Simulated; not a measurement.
# MoS₂ and WS₂ side by side

MoS₂ and WS₂ in single layers of one structure, both calculated with the PBEsol functional. They differ in one element alone, Mo and W, which stand in one column of the periodic table. Each panel has its zero at its own valence-band top.

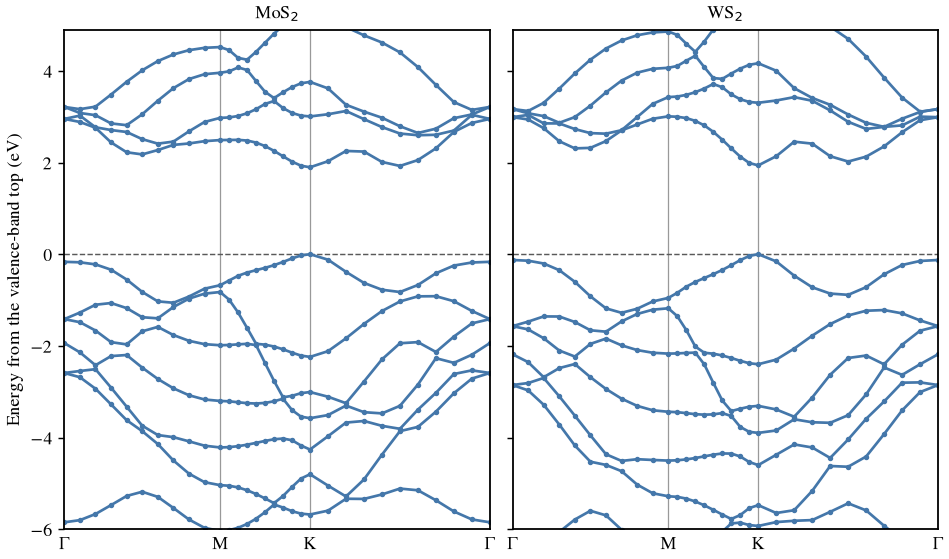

```
compound  a (Å)  gap on the path (eV)    kind  valence top  conduction bottom
    MoS₂   3.12                  1.90  direct            K                  K
     WS₂   3.15                  1.94  direct            K                  K
```

From MoS₂ to WS₂ the gap rises, from 1.90 to 1.94 eV. Both gaps are direct on this path. Spin–orbit coupling is left out, which matters most for the heaviest of them.

What the underlying runs cost (SCF and bands, PBEsol, 3 atoms, k-mesh 9×9×1, cutoff 420 eV), on shared hosts:

| formula | hardware | wall time |
| --- | --- | --- |
| MoS2 | 4 threads of Arm Neoverse V1 | 4 s |
| WS2 | 1 × NVIDIA H100 80GB HBM3 (shared by up to 6 runs) with 3 threads of AMD EPYC 7R13 (Zen 3) | 4.9 s |
